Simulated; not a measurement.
# The crystal structure of CdF₂

CdF₂, trigonal, space group P3̄m1 (No. 164), with a = 3.454 Å and c = 3.904 Å. This is the relaxed structure, by LDA.

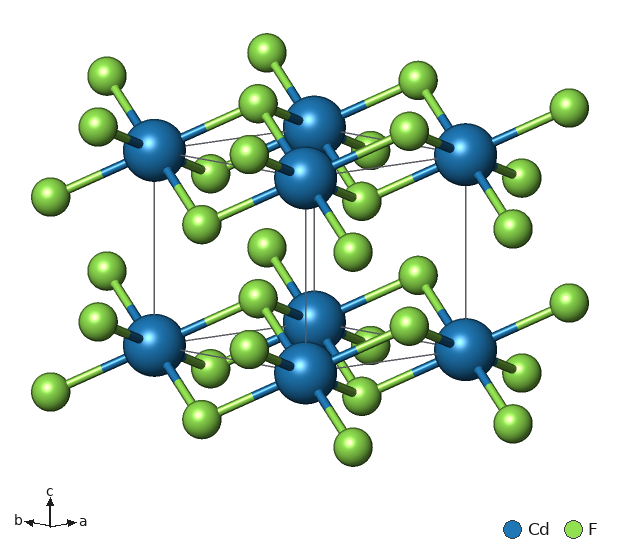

The frame is the conventional cell. Atoms beyond the cell are drawn where they complete the neighbours of those inside.

Each Cd has six F neighbours, 2.21 Å away. Each F is bound to three Cd. The bonds drawn link the atoms into layers; none run from one layer to the next.

With 1 formula unit in a cell of 40.3 Å³ the density is 6.19 g/cm³. This arrangement was built for the calculation; it isn't taken from a measured crystal.

Measured cost: 5.3 s on 4 threads of Arm Neoverse V2, shared host (cell relaxation, LDA, CdF2, 3 atoms, k-mesh 9×9×8, cutoff 420 eV).
